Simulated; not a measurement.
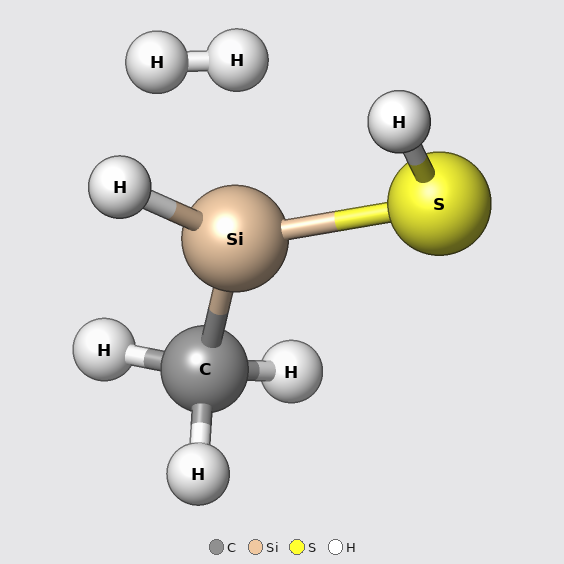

Ball-and-stick drawing of a structure.

Charge +1, singlet. The computed structure is the end point of a PBE0-D4/def2-TZVP optimisation. No frequency run is at hand to confirm it as a minimum.

What does the picture show?

The species is CH7SSi(+). Judged by distances it falls into 2 fragments: CH5SSi, H2. This geometry has C1 symmetry. Coordination, clear cases only: 1 C tetrahedral; 1 S bent.

The PBE0-D4/def2-TZVP run behind this (10 atoms in its input) took 2 min of wall time on 2 threads of Arm Neoverse N1. The host was shared, so the time is rough. The program was a development build.
